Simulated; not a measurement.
Band-structure calculation, with input and output: Co3NiGe4 (part 1 of 2)

System: Co3NiGe4 (R3, 8 atoms in the cell).
Method: DFT r2SCAN, scalar-relativistic, plane waves, PAW, no spin polarisation.

The structure was made by a generator, so it may or may not be a known phase. Figures and captions count atoms from 1; the log counts them from 0 in places.

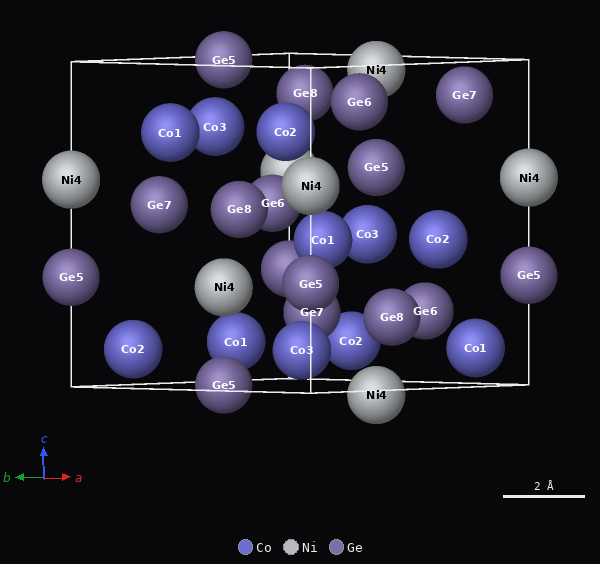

Figure 1. The structure as given in the input (spheres-only view of the cell 3 times as large as that of the calculation, set on its symmetry axes, seen at an oblique angle; atoms are numbered from 1 in the order of the input). An atom can appear more than once, as a periodic image.

### Input
```yaml
crystal:
  lattice:
    - [3.2884844902, 1.8986074057, 2.6927073]
    - [-3.2884844902, 1.8986074057, 2.6927073]
    - [0.0, -3.7972148113, 2.6927073]
  atoms:
    - { symbol: Co, position: [0.86018, 0.366071, 0.135031] }
    - { symbol: Co, position: [0.135031, 0.86018, 0.366071] }
    - { symbol: Co, position: [0.366071, 0.135031, 0.86018] }
    - { symbol: Ni, position: [0.637263, 0.637263, 0.637263] }
    - { symbol: Ge, position: [0.337138, 0.337138, 0.337138] }
    - { symbol: Ge, position: [0.16104, 0.66013, 0.843149] }
    - { symbol: Ge, position: [0.843149, 0.16104, 0.66013] }
    - { symbol: Ge, position: [0.66013, 0.843149, 0.16104] }
basis:
  ecutwfc: 500
kpoints:
  mp_grid: { grid: [12, 12, 12] }
  band_path:
    path:
      - [[0.0, 0.0, 0.0], [0.5, 0.5, 0.5], [0.50189649, 0.49810351, 0.5]]
      - [[0.5, -0.49810351, 0.49810351], [0.5, 0.0, 0.0], [0.0, 0.0, 0.0], [0.49905176, -0.49905176, 0.0]]
      - [[0.50094824, 0.0, 0.49905176], [0.5, 0.0, 0.5], [0.0, 0.0, 0.0]]
    npoints: 14
hamiltonian:
  xc: r2scan
scf:
  occupations: { method: gaussian, width: 0.1 }
  n_extra_bands: 20
output:
  forces: true
  stress: true
  eigenvalues: true
  populations: true
  dos: { projected: true, de: 0.02, nscf_kmesh: { grid: [15, 15, 15] } }
  bader: true
  write_density: true
  write_potential: true
  elf: true
  volumetric_format: npy
```

Run on 4 threads of AMD EPYC (Zen 3), 176 GiB of memory available, shared host.

Command:
```bash
dft run input.yaml --threads 4 --pin off --max-ram 8192MiB --backend cpu --events-out ev --progress --plain --runs-dir out
```

### Output
```
scf.n_extra_bands = 20 over 63 filled bands (N_el = 125.0): the run solves 83 bands
Engine: dft, x86_64-unknown-linux-gnu
Pseudopotentials: kind: paw
Pseudopotential: Co, paw, valence charge 17, recommended cutoff 500 eV (meta_gga), Co.paw
Pseudopotential: Ni, paw, valence charge 18, recommended cutoff 500 eV (meta_gga), Ni.paw
Pseudopotential: Ge, paw, valence charge 14, recommended cutoff 500 eV (meta_gga), Ge.paw
Functional definition: r2SCAN
  parameter k0 = 0.174
  parameter k1 = 0.065
  parameter a1 = 4.9479
  exchange = r2scan_x(k0 = k0, k1 = k1, a1 = a1)
  correlation = r2scan_c
Crystal: 8 atoms, lattice volume = 100.872 Å³
Basis set: ecut = 500 eV, 2541 PW (Γ), exchange–correlation on 144×144×144 points (64 copies of the dense FFT grid, shifted against one another)
Bands: 83, of which v1, the nominal top of the filled ones, is band 63 counted from 1 (62 counted from 0)
Symmetry: 3 space group operations
Space group: R3 (ITA 146), of the structure as read, at distance tolerance 4.7e-5 Å
k-points: 294 of 1728 (time reversal used)
Non-local potential: Co, projectors of the file, l = 0: 3, l = 1: 2, l = 2: 3, l = 3: 1
Non-local potential: Ni, projectors of the file, l = 0: 3, l = 1: 2, l = 2: 3, l = 3: 1
Non-local potential: Ge, projectors of the file, l = 0: 2, l = 1: 2, l = 2: 3, l = 3: 1
PAW form: soft (Blöchl's): semilocal exchange-correlation on the pseudo side does not see the compensation charge
PAW frozen core: Co, regenerated for the run's functional (the file was generated under x = pbe(κ = 0.804, μ = 0.2195149727645171), c = pbe(β = 0.06672455060314922))
PAW frozen core: Ni, regenerated for the run's functional (the file was generated under x = pbe(κ = 0.804, μ = 0.2195149727645171), c = pbe(β = 0.06672455060314922))
PAW frozen core: Ge, regenerated for the run's functional (the file was generated under x = pbe(κ = 0.804, μ = 0.2195149727645171), c = pbe(β = 0.06672455060314922))
PAW one-centre angular grid: Co, 590 points (default); XC on 160 Gauss nodes
PAW one-centre angular grid: Ni, 590 points (default); XC on 160 Gauss nodes
PAW one-centre angular grid: Ge, 590 points (default); XC on 160 Gauss nodes
Initial density: superposition of atomic densities (neutral atoms: chi_scale 0, normalization atom), corrected by the library's trained network
Initial wavefunctions: pseudopotential atomic-orbital guess
Functional: x = r2scan, c = r2scan; τ floored in thin density (d = 2e-4 eV/Å³)
SCF iter   1: F=—  HF=-38451.599069 eV  |F-HF|=—  |Δ(HF+E_count)|=         —  Δρ=1.99e-2  dr2=2.68e-1  dr2_τ=1.84e-1  ethr=1.77e-3  ⟨swp⟩=5.4  Hψ=87285  notcnv=0  defer=907
preconditioner: auto → Kerker (q_TF=auto, 2.828 Å⁻¹)  [metal: Δε(μ)=0.001 eV  Ē_g=19.776 eV  σ=0.100 eV  W_gap=0.00  n_scr=32 (ndim 8)  ℏωp=35.7 eV  f_vac=0.000  D(μ)=3.59/eV (n_scr^D=26)]
SCF iter   2: F=—  HF=-38451.861449 eV  |F-HF|=—  |Δ(HF+E_count)|=   2.62e-1  Δρ=1.56e-2  dr2=1.74e-1  dr2_τ=1.93e-3  ethr=2.14e-4  ⟨swp⟩=2.0  Hψ=47556  notcnv=0  defer=3629
SCF iter   3: F=—  HF=-38451.861962 eV  |F-HF|=—  |Δ(HF+E_count)|=   5.13e-4  Δρ=1.77e-2  dr2=2.47e-1  dr2_τ=1.03e-3  ethr=1.39e-4  ⟨swp⟩=2.0  Hψ=41490  notcnv=0  defer=3629
SCF iter   4: F=—  HF=-38451.847533 eV  |F-HF|=—  |Δ(HF+E_count)|=   1.44e-2  Δρ=5.42e-3  dr2=2.27e-2  dr2_τ=3.10e-4  ethr=1.39e-4  ⟨swp⟩=2.0  Hψ=23844  notcnv=0  defer=3629
SCF iter   5: F=—  HF=-38451.845902 eV  |F-HF|=—  |Δ(HF+E_count)|=   1.63e-3  Δρ=1.82e-3  dr2=1.72e-3  dr2_τ=3.56e-5  ethr=1.82e-5  ⟨swp⟩=1.9  Hψ=24380  notcnv=0  defer=3629
SCF iter   6: F=—  HF=-38451.846625 eV  |F-HF|=—  |Δ(HF+E_count)|=   7.23e-4  Δρ=1.13e-3  dr2=7.12e-4  dr2_τ=3.48e-5  ethr=1.38e-6  ⟨swp⟩=2.0  Hψ=28974  notcnv=0  defer=3625
SCF iter   7: F=—  HF=-38451.847089 eV  |F-HF|=—  |Δ(HF+E_count)|=   4.64e-4  Δρ=3.97e-4  dr2=1.21e-4  dr2_τ=3.09e-6  ethr=5.69e-7  ⟨swp⟩=2.0  Hψ=38899  notcnv=0  defer=3625
SCF iter   8: F=—  HF=-38451.847133 eV  |F-HF|=—  |Δ(HF+E_count)|=   4.40e-5  Δρ=2.86e-4  dr2=6.55e-5  dr2_τ=6.30e-7  ethr=9.68e-8  ⟨swp⟩=2.0  Hψ=23347  notcnv=0  defer=3625
SCF iter   9: F=—  HF=-38451.847129 eV  |F-HF|=—  |Δ(HF+E_count)|=   3.77e-6  Δρ=2.96e-5  dr2=7.71e-7  dr2_τ=1.16e-8  ethr=5.24e-8  ⟨swp⟩=2.0  Hψ=24980  notcnv=0  defer=3625
SCF iter  10: F=—  HF=-38451.847130 eV  |F-HF|=—  |Δ(HF+E_count)|=   8.18e-7  Δρ=2.69e-5  dr2=5.68e-7  dr2_τ=4.52e-9  ethr=6.17e-10  ⟨swp⟩=2.0  Hψ=35700  notcnv=0  defer=3625
SCF iter  11: F=-38451.847130 eV  HF=-38451.847130 eV  |F-HF|=5.69e-8  |Δ(HF+E_count)|=   9.11e-9  Δρ=7.01e-6  dr2=3.98e-8  dr2_τ=3.44e-10  ethr=8.00e-11  ⟨swp⟩=12.1  Hψ=194898  notcnv=0
SCF 1 converged in 11 iterations: F = -38451.847130 eV  dr2 = 3.98e-8
  greatest PAW one-centre occupation: 1.003 electrons in one spin orbital (limit 2), on the Co atom at site 2 (counted from 0), in its partial waves of l = 1
```

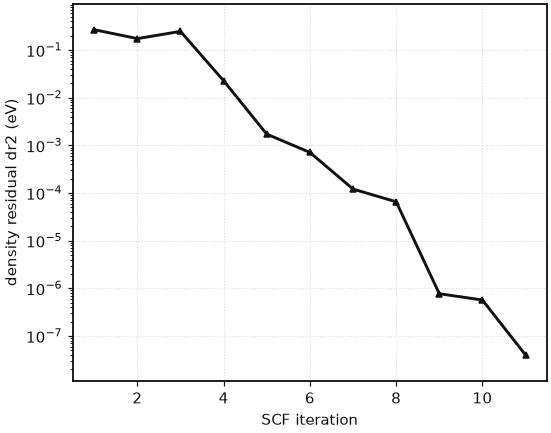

Figure 2. Convergence of the self-consistent field: density residual dr2 against the SCF iteration. The residual falls almost steadily, with no more than small rises.

```
NSCF: frozen V_eff on 101 k-points
NSCF: frozen V_eff on 568 k-points
SCF converged after 11 iterations
Free energy (F): -38451.847130 eV
Harris-Foulkes:  -38451.847130 eV  (|F-HF|=5.69e-8)
Internal energy: -38451.828375 eV  (E = F + TS)
E sigma→0 (E₀):  -38451.837752 eV
Entropy (-TS):   -0.018755 eV (-2.344 meV/atom)
Fermi energy:    16.942847 eV
--- Per-component energies (eV) ---
  E_band       = -1405.022313
  E_kinetic    = 2102.347611
  E_local      = -20449.863571  (includes V_loc(G=0)·N_el)
  E_nonlocal   = 3716.269683
  E_hartree    = 8831.527439
  E_xc         = -829.890336
  E_vxc        = -1082.427913  (∫ρ·V_xc dr)
  E_paw        = -14372.833352  (= ΣΔE_a)
  E_vpaw       = -3423.069790  (= ΣTr[D̂ρ^β])
  E_aug_tail   = 0.000389  (compensation charges beyond the density's cutoff)
  E_vtau       = 68.661138  (kinetic-family band-sum trace: ∫τ·v_τ [+ j·A + Jᵃ·Aᵃ] dr)
  E_ewald      = -17443.857486
  E_core_change = -5.528750  (= ΣΔE_core)
  E_smearing   = -0.018755  (= −TS)
  E_closure    = 0.000000  (closes the sum)
  Σ components = -38451.847130   (vs F -38451.847130, Δ=0.00e0)
--- Forces (eV/Å), atoms counted from 1 ---
  atom   1  Co    -0.00292153     0.10572790     0.04508335
  atom   2  Co    -0.09010228    -0.05539407     0.04508335
  atom   3  Co     0.09302382    -0.05033383     0.04508335
  atom   4  Ni     0.00000000    -0.00000000    -0.09921054
  atom   5  Ge     0.00000000    -0.00000000    -0.05020750
  atom   6  Ge    -0.00032934     0.05221376     0.00471236
  atom   7  Ge    -0.04505377    -0.02639210     0.00471236
  atom   8  Ge     0.04538312    -0.02582166     0.00471236
  max |Σ_I F_I| component: 3.09e-5 eV/Å
--- Stress (GPa, compression-positive) ---
       -6.271732       0.000000       0.000000
       -0.000000      -6.271732       0.000000
        0.000000       0.000000      -6.270539
  P = ⅓ Tr σ = -6.2713 GPa (-62.713 kbar)
--- Band table (eV; the first three rows and the last of 294) ---
  k-point 0: bands = ["-90.2798", "-81.3791", "-81.3750", "-81.3750", "-49.2591", "-49.2073", "-49.2073", "-43.3161", "-43.3161", "-43.2973", "-43.2467", "-43.2467", "-43.2336", "-43.2208", "-43.2041", "-43.2041", "-8.8905", "-8.8751", "-8.8751", "-8.8570", "-8.8325", "-8.8325", "-8.8169", "-8.8169", "-8.8131", "-8.7876", "-8.7876", "-8.7874", "-8.7618", "-8.7618", "-8.7533", "-8.7494", "-8.7494", "-8.7301", "-8.7229", "-8.7229", "2.4805", "7.7991", "7.7991", "7.8202", "11.2573", "11.3048", "11.3048", "13.0967", "13.1831", "13.1831", "13.6631", "13.7579", "13.7579", "14.0777", "14.0777", "14.2524", "14.5963", "14.5963", "14.7086", "15.5354", "15.5354", "15.8014", "15.9445", "15.9445", "16.3794", "16.3794", "16.6084", "18.1719", "18.4776", "18.4776", "19.3200", "19.3200", "19.9717", "19.9717", "20.0873", "21.4049", "22.8355", "22.9149", "22.9149", "25.5401", "25.6158", "25.7913", "25.7913", "27.0211", "27.0211", "27.0347", "27.3696"]
  k-point 1: bands = ["-90.2798", "-81.3791", "-81.3752", "-81.3747", "-49.2591", "-49.2073", "-49.2073", "-43.3173", "-43.3147", "-43.2975", "-43.2484", "-43.2450", "-43.2337", "-43.2209", "-43.2042", "-43.2041", "-8.8905", "-8.8764", "-8.8739", "-8.8559", "-8.8333", "-8.8312", "-8.8189", "-8.8167", "-8.8111", "-8.7918", "-8.7869", "-8.7837", "-8.7646", "-8.7626", "-8.7535", "-8.7514", "-8.7469", "-8.7315", "-8.7222", "-8.7208", "2.5299", "7.3024", "7.8403", "8.2112", "10.9490", "11.3209", "11.7240", "12.7321", "13.0245", "13.4866", "13.6738", "13.7468", "13.8550", "14.0685", "14.0982", "14.2636", "14.5415", "14.6205", "14.7395", "15.4749", "15.5889", "15.7896", "15.9358", "15.9541", "16.3169", "16.4198", "16.6611", "18.0133", "18.2665", "18.6011", "19.0201", "19.4000", "20.0745", "20.1204", "20.1789", "21.6646", "22.3195", "23.1039", "23.6809", "24.8482", "25.2102", "25.3175", "26.1489", "26.5778", "27.5816", "27.6830", "28.2343"]
```

Timing: the r2SCAN single point behind this (8 atoms in its input) needed 9.5 min of wall time on 4 threads of AMD EPYC 7R43 (Zen 3). The machine was shared, and the program was a development build.
